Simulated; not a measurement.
# YB2: single-point calculation

- system: YB2 (P6/mmm, 3 atoms in the cell)
- method: DFT PBE, scalar-relativistic, plane waves, PAW, no spin polarisation

It belongs to a series of runs on one base structure; here: states of the whole zone by energy, transport at constant relaxation time. Figures and captions count atoms from 1; the log counts them from 0 in places.

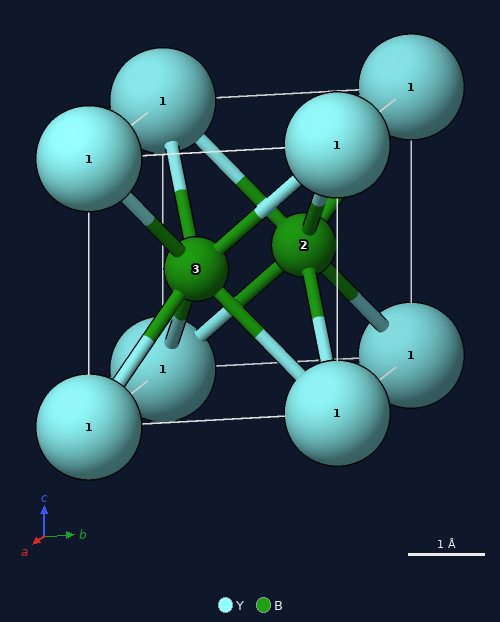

*The structure as given in the input (ball-and-stick view of the cell of the calculation, seen slightly off an axis; atoms are numbered from 1 in the order of the input).*

## Input file
```yaml
crystal:
  lattice:
    - [3.3849690719, 1.0e-10, 0.0]
    - [-1.692484536, 2.9314692072, 0.0]
    - [0.0, 0.0, 3.6651160962]
  atoms:
    - { symbol: "Y", position: [0.0, 0.0, 0.0] }
    - { symbol: B, position: [0.3333333333, 0.6666666667, 0.5] }
    - { symbol: B, position: [0.6666666667, 0.3333333333, 0.5] }
basis:
  ecutwfc: 420
  ecutrho_ratio: 4
kpoints:
  mp_grid: { grid: [12, 12, 10] }
hamiltonian:
  xc: pbe
scf:
  occupations: { method: gaussian, width: 0.05 }
output:
  forces: true
  stress: true
  eigenvalues: true
  states_by_energy: { minimum_broadening: 0.05 }
```

Machine: 4 threads of AMD EPYC (Zen 3), 189 GiB of memory available, shared host.

Launched with:
```bash
dft run input.yaml --threads 4 --pin off --max-ram 9216MiB --backend cpu --events-out ev --progress --plain --runs-dir out
```

## What the program printed
```
Engine: dft, x86_64-unknown-linux-gnu
Pseudopotentials: kind: paw
Pseudopotential: Y, paw, valence charge 11, recommended cutoff 420 eV (normal), Y.paw
Pseudopotential: B, paw, valence charge 3, recommended cutoff 420 eV (normal), B.paw
Functional definition: PBE
  parameter kappa = 0.804
  parameter beta = 0.06672455060314922
  exchange = pbe_x(kappa = kappa, mu = beta*pi^2/3)
  correlation = pbe_c(beta = beta)
Crystal: 3 atoms, lattice volume = 36.369 Å³
Basis set: ecut = 420 eV, 721 PW (Γ), exchange–correlation on 48×48×50 points (8 copies of the dense FFT grid, shifted against one another)
Bands: 13, of which v1, the nominal top of the filled ones, is band 9 counted from 1 (8 counted from 0)
Symmetry: 24 space group operations
Space group: P6/mmm (ITA 191), of the structure as read, at distance tolerance 3.3e-5 Å
k-points: 114 of 1440
Non-local potential: Y, projectors of the file, l = 0: 3, l = 1: 2, l = 2: 2, l = 3: 1
Non-local potential: B, projectors of the file, l = 0: 2, l = 1: 2, l = 2: 1
PAW form: soft (Blöchl's): semilocal exchange-correlation on the pseudo side does not see the compensation charge
PAW one-centre angular grid: Y, 590 points (default); XC on 64 Gauss nodes
PAW one-centre angular grid: B, 110 points (default); XC on 64 Gauss nodes
Initial density: superposition of atomic densities (neutral atoms: chi_scale 0, normalization atom), corrected by the library's trained network
Initial wavefunctions: pseudopotential atomic-orbital guess
Functional: x = pbe(κ = 0.804, μ = 0.2195149727645171), c = pbe(β = 0.06672455060314922)
SCF iter   1: F=—  HF=-4162.112955 eV  |F-HF|=—  |Δ(HF+E_count)|=         —  Δρ=1.70e-3  dr2=9.49e-4  ethr=1.77e-3  ⟨swp⟩=5.4  Hψ=7682  notcnv=0
preconditioner: auto → none  [insulator: Δε(μ)=0.068 eV  Ē_g=15.537 eV  σ=0.050 eV  W_gap=0.66  n_scr=8 (ndim 8)  ℏωp=23.8 eV  f_vac=0.000  D(μ)=0.37/eV (n_scr^D=0)  ε∞_Penn≈3.4]
SCF iter   2: F=—  HF=-4162.113098 eV  |F-HF|=—  |Δ(HF+E_count)|=   1.43e-4  Δρ=8.82e-4  dr2=1.84e-4  ethr=5.58e-6  ⟨swp⟩=2.2  Hψ=3176  notcnv=0
SCF iter   3: F=—  HF=-4162.113112 eV  |F-HF|=—  |Δ(HF+E_count)|=   1.40e-5  Δρ=3.89e-4  dr2=3.07e-5  ethr=1.08e-6  ⟨swp⟩=2.6  Hψ=2310  notcnv=0
SCF iter   4: F=—  HF=-4162.113138 eV  |F-HF|=—  |Δ(HF+E_count)|=   2.55e-5  Δρ=7.15e-5  dr2=1.14e-6  ethr=1.80e-7  ⟨swp⟩=2.8  Hψ=2415  notcnv=0
iter 5 did not close the SCF: its close was put off for the readings that it lacked (scf_convergence_deferred on its scf_iter line)
SCF iter   5: F=-4162.113138 eV  HF=-4162.113138 eV  |F-HF|=7.32e-9  |Δ(HF+E_count)|=   5.25e-8  Δρ=1.79e-5  dr2=6.69e-8  ethr=6.69e-9  ⟨swp⟩=2.1  Hψ=2393  notcnv=0
SCF iter   6: F=-4162.113138 eV  HF=-4162.113138 eV  |F-HF|=3.57e-9  |Δ(HF+E_count)|=   2.42e-8  Δρ=3.77e-6  dr2=5.05e-9  ethr=3.94e-10  ⟨swp⟩=3.3  Hψ=5702  notcnv=0
SCF 1 converged in 6 iterations: F = -4162.113138 eV  dr2 = 5.05e-9
  greatest PAW one-centre occupation: 0.993 electrons in one spin orbital (limit 2), on the Y atom at site 0 (counted from 0), in its partial waves of l = 0
NSCF: frozen V_eff on 8 k-points
SCF converged after 6 iterations
Free energy (F): -4162.113138 eV
Harris-Foulkes:  -4162.113138 eV  (|F-HF|=3.57e-9)
Internal energy: -4162.112677 eV  (E = F + TS)
E sigma→0 (E₀):  -4162.112908 eV
Entropy (-TS):   -0.000461 eV (-0.154 meV/atom)
Fermi energy:    11.947743 eV
--- Per-component energies (eV) ---
  E_band       = -39.715846
  E_kinetic    = 402.923246
  E_local      = -489.630747  (includes V_loc(G=0)·N_el)
  E_nonlocal   = 72.038750
  E_hartree    = 155.450074
  E_xc         = -238.987168
  E_vxc        = -277.353236  (∫ρ·V_xc dr)
  E_paw        = -2982.487168  (= ΣΔE_a)
  E_vpaw       = -58.592407  (= ΣTr[D̂ρ^β])
  E_aug_tail   = -0.000002  (compensation charges beyond the density's cutoff)
  E_ewald      = -1081.419662
  E_smearing   = -0.000461  (= −TS)
  E_closure    = -0.000000  (closes the sum)
  Σ components = -4162.113138   (vs F -4162.113138, Δ=0.00e0)
--- Forces (eV/Å), atoms counted from 1 ---
  atom   1  Y      0.00000000    -0.00000000     0.00000000
  atom   2  B      0.00000000    -0.00000000     0.00000000
  atom   3  B     -0.00000000     0.00000000     0.00000000
  max |Σ_I F_I| component: 7.40e-32 eV/Å
--- Stress (GPa, compression-positive) ---
       -6.856162       0.000000       0.000000
        0.000000      -6.856162       0.000000
        0.000000       0.000000      13.278101
  P = ⅓ Tr σ = -0.1447 GPa (-1.447 kbar)
--- Band table (eV; the first three rows and the last of 114) ---
  k-point 0: bands = ["-28.9649", "-9.1000", "-8.6785", "-8.6785", "1.3701", "10.8028", "10.8028", "11.2214", "11.6700", "16.1725", "17.5645", "17.5645", "17.7134"]
  k-point 1: bands = ["-28.9626", "-9.1474", "-8.6753", "-8.6753", "1.5137", "10.3229", "10.8814", "10.8814", "12.5556", "16.2234", "16.3682", "16.3682", "17.6480"]
  k-point 2: bands = ["-28.9568", "-9.2684", "-8.6669", "-8.6669", "1.9115", "9.2320", "11.1087", "11.1087", "13.6557", "15.3450", "15.3450", "16.3742", "16.8975"]
  k-point 113: bands = ["-28.8306", "-9.2560", "-9.2357", "-9.2357", "4.9600", "4.9600", "8.9104", "11.0043", "11.0043", "18.6293", "19.3217", "19.3217", "19.4773"]
```

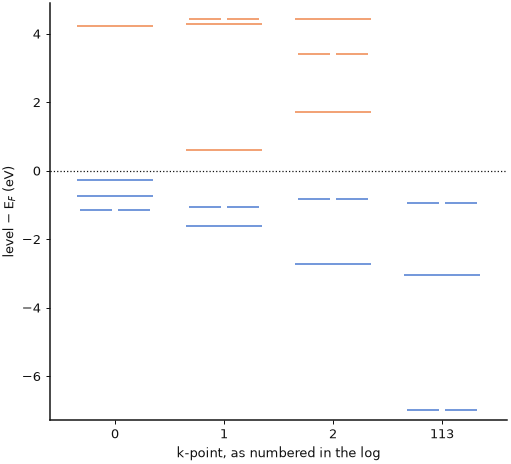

*Kohn–Sham levels near the Fermi level (dotted) at the few k-points that the log prints; levels within 0.02 eV of each other stand side by side.*

The system is metallic on the full mesh.

## Summary

```csv
quantity,value
outcome,converged
space group (tolerance 0.01 Å),P6/mmm (191)
electrons treated,17
free energy,−4162.1131 eV
Fermi energy,11.948 eV
gap on the k-point mesh,none (metallic)
pressure,−0.14 GPa
largest force (length of the vector),under 0.001 eV/Å
wall time,43 s (CPU time 2.6 min)
peak memory,0.81 GiB
```
